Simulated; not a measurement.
# interstitial C in Si: molecular dynamics

The plan is to see whether the interstitial stays in its void or moves on. The start is relaxed first. Runs: 150 steps of 1.5 fs under a Nosé-Hoover thermostat at 1500 K; 50 steps of 1 fs under a Nosé-Hoover thermostat at 2100 K. The host cell (diamond) has 16 atoms; the extra atom is the last.

Program: an electronic-structure code. Level of theory: DFT PBE, plane waves, PAW, scalar-relativistic, collinear spin. These are calculated values, not measurements.

### 1 Starting point

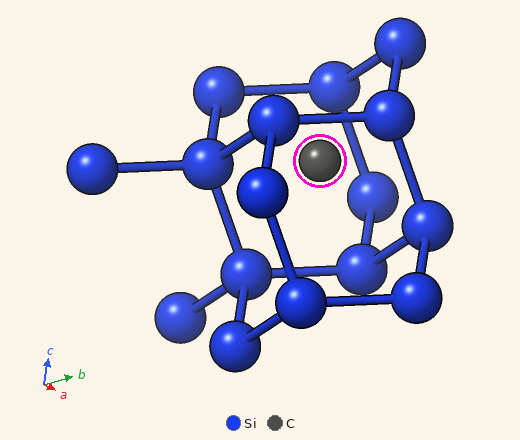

Start, viewed slightly off an axis; silicon blue, carbon dark grey. Each atom of the cell is drawn once, at one copy chosen for all pictures, so bonds across the cell's faces may be missing. Ringed: C17.

Structure file:

```
CELL_PARAMETERS angstrom
0.00000 5.43000 5.43000
5.43000 0.00000 5.43000
5.43000 5.43000 0.00000
ATOMIC_POSITIONS crystal
Si 0.00000 0.00000 0.00000
Si 0.12500 0.12500 0.12500
Si 0.00000 0.00000 0.50000
Si 0.12500 0.12500 0.62500
Si 0.00000 0.50000 0.00000
Si 0.12500 0.62500 0.12500
Si 0.00000 0.50000 0.50000
Si 0.12500 0.62500 0.62500
Si 0.50000 0.00000 0.00000
Si 0.62500 0.12500 0.12500
Si 0.50000 0.00000 0.50000
Si 0.62500 0.12500 0.62500
Si 0.50000 0.50000 0.00000
Si 0.62500 0.62500 0.12500
Si 0.50000 0.50000 0.50000
Si 0.62500 0.62500 0.62500
C 0.88340 0.86356 0.87412
```

### 2 Relaxing the start

Contents of input.yaml:

```yaml
accuracy: low
crystal:
  lattice:
    - [0.0, 5.43, 5.43]
    - [5.43, 0.0, 5.43]
    - [5.43, 5.43, 0.0]
  atoms:
    - { symbol: Si, position: [0.0, 0.0, 0.0] }
    - { symbol: Si, position: [0.125, 0.125, 0.125] }
    - { symbol: Si, position: [0.0, 0.0, 0.5] }
    - { symbol: Si, position: [0.125, 0.125, 0.625] }
    - { symbol: Si, position: [0.0, 0.5, 0.0] }
    - { symbol: Si, position: [0.125, 0.625, 0.125] }
    - { symbol: Si, position: [0.0, 0.5, 0.5] }
    - { symbol: Si, position: [0.125, 0.625, 0.625] }
    - { symbol: Si, position: [0.5, 0.0, 0.0] }
    - { symbol: Si, position: [0.625, 0.125, 0.125] }
    - { symbol: Si, position: [0.5, 0.0, 0.5] }
    - { symbol: Si, position: [0.625, 0.125, 0.625] }
    - { symbol: Si, position: [0.5, 0.5, 0.0] }
    - { symbol: Si, position: [0.625, 0.625, 0.125] }
    - { symbol: Si, position: [0.5, 0.5, 0.5] }
    - { symbol: Si, position: [0.625, 0.625, 0.625] }
    - { symbol: C, position: [0.883396, 0.8635624, 0.8741153], spin: 1.0 }
magnetization:
  spin_polarized: true
basis:
  ecutwfc: 420.0
kpoints:
  mp_grid: { grid: [2, 2, 2] }
hamiltonian:
  xc: pbe
  pseudopotentials: { kind: paw, paw: { folder: soft_1 } }
scf:
  occupations: { method: fermi_dirac, width: 0.02 }
  lower_state_search: "off"
relax:
  f_tol: 0.08
  max_steps: 25
  adjacent_minimum: "off"
```

Launch:

```console
$ dft run input.yaml --threads 1 --pin off --max-ram 3072MiB --backend cpu --events-out ev --progress --plain --runs-dir out
```

Log, cut to the lines that bear on the results:

```text
Warning: RAYON_NUM_THREADS=1 ignored (pool sized by the plan → 1); use --threads N
[...]
Pseudopotentials: kind: paw
Pseudopotential: Si, paw, valence charge 4, recommended cutoff 420 eV (normal), <dir>
Pseudopotential: C, paw, valence charge 4, recommended cutoff 420 eV (normal), <dir>
Functional definition: PBE
[...]
Crystal: 17 atoms, lattice volume = 320.206 Å³
Basis set: ecut = 420 eV, 6231 PW (Γ), exchange–correlation on 108×108×108 points (8 copies of the dense FFT grid, shifted against one another)
Bands: 52, of which v1, the nominal top of the filled ones, is band 34 counted from 1 (33 counted from 0)
Symmetry: 1 space group operations
Space group: P1 (ITA 1), of the structure as read, at distance tolerance 6.8e-5 Å
Magnetic group: BNS 1.1 (UNI 1), of the structure as read, at distance tolerance 6.8e-5 Å
k-points: 8
[...]
WARN: the starting moments were not kept: the SCF closed with an absolute magnetisation of 1.1e-3 μB, where they sum to 1 μB in size (1 site). That is at most 0.1 of that sum. Measured as dr2_m measures the in/out step, that magnetisation stands 4.1e-8 eV from none, at or under the [...]
relax step   1: F+E_penalty+E_count = -10417.42861921 eV  Δ(F+E_penalty+E_count) = +0.000e0 eV  max|allowed force component| = 5.421e-1 eV/Å  Δτ_max = 0.0000 Å  (16 SCF iters, dr2 threshold 1.00e-4 eV, accepted)
[...]
relax step   2: F+E_penalty+E_count = -10417.54680710 eV  Δ(F+E_penalty+E_count) = -1.182e-1 eV  max|allowed force component| = 3.530e-1 eV/Å  Δτ_max = 0.0466 Å  (6 SCF iters, dr2 threshold 1.84e-5 eV, accepted)
[...]
relax step   3: F+E_penalty+E_count = -10417.64903745 eV  Δ(F+E_penalty+E_count) = -1.022e-1 eV  max|allowed force component| = 2.449e-1 eV/Å  Δτ_max = 0.0839 Å  (7 SCF iters, dr2 threshold 7.79e-6 eV, accepted)
[...]
```

### 3 The log goes on: start relaxed

Output, continued:

```text
spin=Collinear: Resta preconditioning applied to the charge; magnetization (m = ρ↑ − ρ↓) channel mixes plain (no charge-response kernel on spin).
the starting moments were not kept: the SCF closed with an absolute magnetisation of 1.4e-4 μB, where they sum to 1 μB in size (1 site). That is at most 0.1 of that sum. Measured as dr2_m measures the in/out step, that magnetisation stands 1.5e-9 eV from none, at or under the dr2_threshold of 2.5e-5 eV: it is no larger than a step whose dr2_m would equal this threshold.
relax step   4: F+E_penalty+E_count = -10417.68373647 eV  Δ(F+E_penalty+E_count) = -3.470e-2 eV  max|allowed force component| = 2.029e-1 eV/Å  Δτ_max = 0.0878 Å  (7 SCF iters, dr2 threshold 2.54e-5 eV, accepted)
preconditioner: auto → Resta (q_TF=auto, 2.107 Å⁻¹)  ε∞=5.5  [insulator: Δε(μ)=0.309 eV  Ē_g=8.079 eV  σ=0.020 eV  W_gap=1.00  n_scr=58 (ndim 8)  ℏωp=17.1 eV  f_vac=0.000  D(μ)=0.01/eV (n_scr^D=0)  ε∞_Penn≈5.5]
spin=Collinear: Resta preconditioning applied to the charge; magnetization (m = ρ↑ − ρ↓) channel mixes plain (no charge-response kernel on spin).
the starting moments were not kept: the SCF closed with an absolute magnetisation of 8.7e-5 μB, where they sum to 1 μB in size (1 site). That is at most 0.1 of that sum. Measured as dr2_m measures the in/out step, that magnetisation stands 6.9e-10 eV from none, at or under the dr2_threshold of 2.0e-5 eV: it is no larger than a step whose dr2_m would equal this threshold.
relax step   5: F+E_penalty+E_count = -10417.72967741 eV  Δ(F+E_penalty+E_count) = -4.594e-2 eV  max|allowed force component| = 3.032e-1 eV/Å  Δτ_max = 0.0883 Å  (8 SCF iters, dr2 threshold 1.98e-5 eV, accepted)
preconditioner: auto → Kerker (q_TF=auto, 2.107 Å⁻¹)  [metal: Δε(μ)=0.042 eV  Ē_g=8.084 eV  σ=0.020 eV  W_gap=0.48  n_scr=58 (ndim 8)  ℏωp=17.1 eV  f_vac=0.000  D(μ)=5.56/eV (n_scr^D=26)]
spin=Collinear: Kerker preconditioning applied to the charge; magnetization (m = ρ↑ − ρ↓) channel mixes plain (no charge-response kernel on spin).
preconditioner: auto → Resta (q_TF=auto, 2.107 Å⁻¹)  ε∞=5.5  [insulator: Δε(μ)=0.047 eV  Ē_g=8.083 eV  σ=0.020 eV  W_gap=0.53  n_scr=58 (ndim 8)  ℏωp=17.1 eV  f_vac=0.000  D(μ)=5.15/eV (n_scr^D=26)  ε∞_Penn≈5.5]
spin=Collinear: Resta preconditioning applied to the charge; magnetization (m = ρ↑ − ρ↓) channel mixes plain (no charge-response kernel on spin).
the starting moments were not kept: the SCF closed with an absolute magnetisation of 2.0e-3 μB, where they sum to 1 μB in size (1 site). That is at most 0.1 of that sum. Measured as dr2_m measures the in/out step, that magnetisation stands 4.8e-7 eV from none, at or under the dr2_threshold of 6.3e-5 eV: it is no larger than a step whose dr2_m would equal this threshold.
relax step   6: F+E_penalty+E_count = -10417.80202856 eV  Δ(F+E_penalty+E_count) = -7.235e-2 eV  max|allowed force component| = 4.723e-1 eV/Å  Δτ_max = 0.1177 Å  (10 SCF iters, dr2 threshold 6.31e-5 eV, accepted)
preconditioner: auto → Resta (q_TF=auto, 2.107 Å⁻¹)  ε∞=5.5  [insulator: Δε(μ)=0.130 eV  Ē_g=8.111 eV  σ=0.020 eV  W_gap=0.54  n_scr=58 (ndim 8)  ℏωp=17.1 eV  f_vac=0.000  D(μ)=8.37/eV (n_scr^D=58)  ε∞_Penn≈5.5]
spin=Collinear: Resta preconditioning applied to the charge; magnetization (m = ρ↑ − ρ↓) channel mixes plain (no charge-response kernel on spin).
relax step   7: F+E_penalty+E_count = -10418.06156253 eV  Δ(F+E_penalty+E_count) = -2.595e-1 eV  max|allowed force component| = 1.093e0 eV/Å  Δτ_max = 0.1938 Å  (13 SCF iters, dr2 threshold 1.00e-4 eV, accepted)
preconditioner: auto → Resta (q_TF=auto, 2.107 Å⁻¹)  ε∞=5.4  [insulator: Δε(μ)=0.078 eV  Ē_g=8.153 eV  σ=0.020 eV  W_gap=0.75  n_scr=58 (ndim 8)  ℏωp=17.1 eV  f_vac=0.000  D(μ)=3.81/eV (n_scr^D=14)  ε∞_Penn≈5.4]
spin=Collinear: Resta preconditioning applied to the charge; magnetization (m = ρ↑ − ρ↓) channel mixes plain (no charge-response kernel on spin).
relax step   8: F+E_penalty+E_count = -10418.33323784 eV  Δ(F+E_penalty+E_count) = -2.717e-1 eV  max|allowed force component| = 9.231e-1 eV/Å  Δτ_max = 0.1948 Å  (8 SCF iters, dr2 threshold 1.00e-4 eV, accepted)
preconditioner: auto → Kerker (q_TF=auto, 2.107 Å⁻¹)  [metal: Δε(μ)=0.004 eV  Ē_g=8.175 eV  σ=0.020 eV  W_gap=0.05  n_scr=58 (ndim 8)  ℏωp=17.1 eV  f_vac=0.000  D(μ)=6.77/eV (n_scr^D=50)]
spin=Collinear: Kerker preconditioning applied to the charge; magnetization (m = ρ↑ − ρ↓) channel mixes plain (no charge-response kernel on spin).
the starting moments were not kept: the SCF closed with an absolute magnetisation of 1.7e-2 μB, where they sum to 1 μB in size (1 site). That is at most 0.1 of that sum. Measured as dr2_m measures the in/out step, that magnetisation stands 1.0e-5 eV from none, at or under the dr2_threshold of 1.0e-4 eV: it is no larger than a step whose dr2_m would equal this threshold.
relax step   9: F+E_penalty+E_count = -10418.57886292 eV  Δ(F+E_penalty+E_count) = -2.456e-1 eV  max|allowed force component| = 8.858e-1 eV/Å  Δτ_max = 0.1950 Å  (10 SCF iters, dr2 threshold 1.00e-4 eV, accepted)
preconditioner: auto → Resta (q_TF=auto, 2.107 Å⁻¹)  ε∞=5.4  [insulator: Δε(μ)=0.182 eV  Ē_g=8.201 eV  σ=0.020 eV  W_gap=0.98  n_scr=58 (ndim 8)  ℏωp=17.1 eV  f_vac=0.000  D(μ)=0.25/eV (n_scr^D=0)  ε∞_Penn≈5.4]
spin=Collinear: Resta preconditioning applied to the charge; magnetization (m = ρ↑ − ρ↓) channel mixes plain (no charge-response kernel on spin).
the starting moments were not kept: the SCF closed with an absolute magnetisation of 3.7e-4 μB, where they sum to 1 μB in size (1 site). That is at most 0.1 of that sum. Measured as dr2_m measures the in/out step, that magnetisation stands 1.3e-8 eV from none, at or under the dr2_threshold of 1.0e-4 eV: it is no larger than a step whose dr2_m would equal this threshold.
relax step  10: F+E_penalty+E_count = -10418.73397705 eV  Δ(F+E_penalty+E_count) = -1.551e-1 eV  max|allowed force component| = 1.401e0 eV/Å  Δτ_max = 0.1948 Å  (6 SCF iters, dr2 threshold 1.00e-4 eV, accepted)
preconditioner: auto → Resta (q_TF=auto, 2.107 Å⁻¹)  ε∞=5.4  [insulator: Δε(μ)=0.108 eV  Ē_g=8.188 eV  σ=0.020 eV  W_gap=0.87  n_scr=58 (ndim 8)  ℏωp=17.1 eV  f_vac=0.000  D(μ)=1.81/eV (n_scr^D=8)  ε∞_Penn≈5.4]
spin=Collinear: Resta preconditioning applied to the charge; magnetization (m = ρ↑ − ρ↓) channel mixes plain (no charge-response kernel on spin).
the starting moments were not kept: the SCF closed with an absolute magnetisation of 9.3e-4 μB, where they sum to 1 μB in size (1 site). That is at most 0.1 of that sum. Measured as dr2_m measures the in/out step, that magnetisation stands 1.5e-7 eV from none, at or under the dr2_threshold of 1.0e-4 eV: it is no larger than a step whose dr2_m would equal this threshold.
relax step  11: F+E_penalty+E_count = -10418.88732739 eV  Δ(F+E_penalty+E_count) = -1.534e-1 eV  max|allowed force component| = 3.198e-1 eV/Å  Δτ_max = 0.1910 Å  (8 SCF iters, dr2 threshold 1.00e-4 eV, accepted)
preconditioner: auto → Resta (q_TF=auto, 2.107 Å⁻¹)  ε∞=5.4  [insulator: Δε(μ)=0.047 eV  Ē_g=8.186 eV  σ=0.020 eV  W_gap=0.51  n_scr=58 (ndim 8)  ℏωp=17.1 eV  f_vac=0.000  D(μ)=6.07/eV (n_scr^D=26)  ε∞_Penn≈5.4]
spin=Collinear: Resta preconditioning applied to the charge; magnetization (m = ρ↑ − ρ↓) channel mixes plain (no charge-response kernel on spin).
relax step  12: F+E_penalty+E_count = -10418.97731831 eV  Δ(F+E_penalty+E_count) = -8.999e-2 eV  max|allowed force component| = 3.923e-1 eV/Å  Δτ_max = 0.1924 Å  (19 SCF iters, accepted)
preconditioner: auto → Resta (q_TF=auto, 2.107 Å⁻¹)  ε∞=5.4  [insulator: Δε(μ)=0.071 eV  Ē_g=8.165 eV  σ=0.020 eV  W_gap=0.52  n_scr=58 (ndim 8)  ℏωp=17.1 eV  f_vac=0.000  D(μ)=4.70/eV (n_scr^D=14)  ε∞_Penn≈5.4]
spin=Collinear: Resta preconditioning applied to the charge; magnetization (m = ρ↑ − ρ↓) channel mixes plain (no charge-response kernel on spin).
relax step  13: F+E_penalty+E_count = -10419.00503399 eV  Δ(F+E_penalty+E_count) = -2.772e-2 eV  max|allowed force component| = 8.701e-2 eV/Å  Δτ_max = 0.0740 Å  (9 SCF iters, dr2 threshold 9.62e-6 eV, accepted)
preconditioner: auto → Resta (q_TF=auto, 2.107 Å⁻¹)  ε∞=5.4  [insulator: Δε(μ)=0.100 eV  Ē_g=8.148 eV  σ=0.020 eV  W_gap=0.58  n_scr=58 (ndim 8)  ℏωp=17.1 eV  f_vac=0.000  D(μ)=4.33/eV (n_scr^D=14)  ε∞_Penn≈5.4]
spin=Collinear: Resta preconditioning applied to the charge; magnetization (m = ρ↑ − ρ↓) channel mixes plain (no charge-response kernel on spin).
relax step  14: F+E_penalty+E_count = -10418.99952039 eV  Δ(F+E_penalty+E_count) = +5.514e-3 eV  max|allowed force component| = 2.169e-1 eV/Å  Δτ_max = 0.1709 Å  (9 SCF iters, rejected (line search))
preconditioner: auto → Kerker (q_TF=auto, 2.107 Å⁻¹)  [metal: Δε(μ)=0.006 eV  Ē_g=8.166 eV  σ=0.020 eV  W_gap=0.07  n_scr=58 (ndim 8)  ℏωp=17.1 eV  f_vac=0.000  D(μ)=4.25/eV (n_scr^D=14)]
spin=Collinear: Kerker preconditioning applied to the charge; magnetization (m = ρ↑ − ρ↓) channel mixes plain (no charge-response kernel on spin).
relax step  15: F+E_penalty+E_count = -10419.01326592 eV  Δ(F+E_penalty+E_count) = -8.232e-3 eV  max|allowed force component| = 4.798e-2 eV/Å  Δτ_max = 0.0666 Å  (9 SCF iters, accepted)
Magnetization: 0.2461 μB (34.1230 up, 33.8770 down)
Absolute magnetization: 0.2725 μB (∫|ρ↑−ρ↓|, with the PAW one-centre terms)
Spin contamination: 0.0013 ħ² per cell (⟨S²⟩ above its minimum at these occupations)
Per-site moments (μB) at R_I (Å): [(0.0005873735410204633, 0.9665674353168269), (0.0014990008947413911, 0.9681486009439518), (0.002300373728134501, 0.7555637103597895), (0.004296980671153595, 0.9501872768954417), (0.0022209656738114898, 0.7556732853963465), (0.004221725563357477, 0.9502274905975893), (0.0066309966200090555, 0.9389722331940006), (0.0007171723081484286, 0.7274892228766879), (0.0003099312255345437, 0.9670912688881294), (0.0006719534439795806, 0.9658932048762863), (0.0002989208308472053, 0.9649624764740526), (0.005456286468712457, 0.950318407427296), (0.0002790838078428452, 0.9650767597349682), (0.005344980086709574, 0.9503696065533287), (0.010758927669701475, 0.9409109429853962), (0.0018617780330557878, 0.9633295615229928), (0.06230697599076441, 0.7274892228766879)]
Free energy (F): -10419.013266 eV
[...]
Harris-Foulkes:  -10419.013266 eV  (|F-HF|=5.28e-11)
Internal energy: -10419.008223 eV  (E = F + TS)
E sigma→0 (E₀):  -10419.010744 eV
Entropy (-TS):   -0.005043 eV (-0.297 meV/atom)
Fermi energy:    6.859087 eV
--- Per-component energies (eV) ---
  E_band       = 87.473369
  E_kinetic    = 746.655365
  E_local      = -557.976791  (includes V_loc(G=0)·N_el)
  E_nonlocal   = 389.807108
  E_hartree    = 183.570652
  E_xc         = -952.328504
  E_vxc        = -824.552892  (∫ρ·V_xc dr)
  E_paw        = -8285.669138  (= ΣΔE_a)
  E_vpaw       = -33.601451  (= ΣTr[D̂ρ^β])
  E_aug_tail   = 0.000617  (compensation charges beyond the density's cutoff)
  E_ewald      = -1943.067532
  E_smearing   = -0.005043  (= −TS)
  E_closure    = 0.000000  (closes the sum)
  Σ components = -10419.013266   (vs F -10419.013266, Δ=0.00e0)
--- Forces (eV/Å), atoms counted from 1 ---
  atom   1  Si    -0.00321949    -0.00127238    -0.00525838
  atom   2  Si    -0.00591839    -0.02782919     0.03732175
  atom   3  Si     0.01213118     0.04798172    -0.02864876
  atom   4  Si    -0.00551691    -0.00419611    -0.00161294
  atom   5  Si    -0.00091324     0.00084767     0.01423868
  atom   6  Si    -0.00966231     0.00500041    -0.00260594
  atom   7  Si    -0.00083200    -0.00734873    -0.00618837
  atom   8  Si    -0.01086132    -0.01147704    -0.00294173
  atom   9  Si     0.00320541     0.00340471    -0.00099263
  atom  10  Si    -0.00029472    -0.00264579     0.00080336
  atom  11  Si     0.00443372     0.00501126    -0.00213921
  atom  12  Si     0.00322571     0.00116465    -0.00260192
  atom  13  Si     0.01196435    -0.00289605     0.00637957
  atom  14  Si    -0.00211570    -0.00337143    -0.00277330
  atom  15  Si     0.00342242    -0.00595628    -0.00331748
  atom  16  Si    -0.00459754     0.00110592    -0.00369448
  atom  17  C      0.00555950     0.00247774     0.00403308
  max |Σ_I F_I| component: 1.07e-5 eV/Å
--- Relaxed structure (15 steps of the walk, 14 accepted, 0 SCFs on fresh bases) ---
  F+E_penalty+E_count = -10419.01326592 eV   max|allowed force component| = 4.798e-2 eV/Å
  atoms:
    - { symbol: Si, position: [-0.015277276740565381, 0.0206636452060633, 0.0213301160883555] }
    - { symbol: Si, position: [0.09692231782987734, 0.15123078411741991, 0.1528587556751143] }
    - { symbol: Si, position: [-0.02264321352129884, -0.001142422101687919, 0.5460694514279234] }
    - { symbol: Si, position: [0.10949142968150709, 0.13269696219602506, 0.6478636164995728] }
    - { symbol: Si, position: [-0.022586067673969923, 0.5459229404616239, -0.0010532418817131295] }
    - { symbol: Si, position: [0.10943206373866149, 0.6472612857502074, 0.13322579126485973] }
    - { symbol: Si, position: [-0.027006730232515402, 0.49701614673064864, 0.4975769463097417] }
    - { symbol: Si, position: [0.19513929761730753, 0.5578286043098045, 0.5593894902530862] }
    - { symbol: Si, position: [0.4709704567028512, 0.020252481836494612, 0.020911303041092233] }
    - { symbol: Si, position: [0.6108983039741523, 0.13725919389479524, 0.13796668294586634] }
    - { symbol: Si, position: [0.4826885324557586, 0.01624298463552401, 0.5113935939460662] }
    - { symbol: Si, position: [0.609231168418937, 0.12717383264920568, 0.6474552593804702] }
    - { symbol: Si, position: [0.48272534804727724, 0.5107253452614802, 0.016802830065755947] }
    - { symbol: Si, position: [0.6093641480818476, 0.6468607321874552, 0.1276507820174515] }
    - { symbol: Si, position: [0.5445619587256351, 0.4896000383483504, 0.4901188297416529] }
    - { symbol: Si, position: [0.6037804685575885, 0.6432485967264958, 0.6437676163925077] }
    - { symbol: C, position: [1.045703794336949, 0.720721247790095, 0.7207874768321971] }
```

Wall time 4.5 min (1 thread of Arm Neoverse V2, shared host); peak memory 0.66 GiB.

Relaxation path:

```
step  energy from step 1 (eV/cell)  largest force component (eV/Å)
   1                        0.0000                          0.5421
   2                       -0.1182                          0.3530
   3                       -0.2204                          0.2449
   4                       -0.2551                          0.2029
   5                       -0.3011                          0.3032
   6                       -0.3734                          0.4723
   7                       -0.6329                          1.0932
   8                       -0.9046                          0.9231
   9                       -1.1502                          0.8858
  10                       -1.3054                          1.4008
  11                       -1.4587                          0.3198
  12                       -1.5487                          0.3923
  13                       -1.5764                          0.0870
 14x                       -1.5709                          0.2169
  15                       -1.5846                          0.0480
```

Step 1 is the start. 1 step was tried and not accepted (14; marked x where the table lists them).

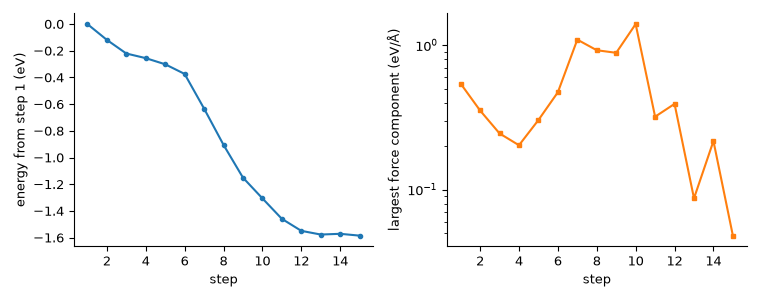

How energy and force went from step to step.

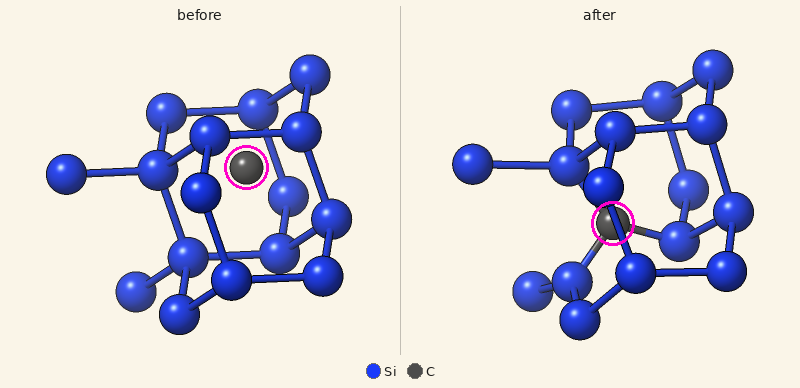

The structure before (left) and after (right), drawn at the same scale. Each atom of the cell is drawn once, at one copy chosen for all pictures, so bonds across the cell's faces may be missing.

The atom that moved most is C17, by 1.61 Å.

[end of part 1 of 4]
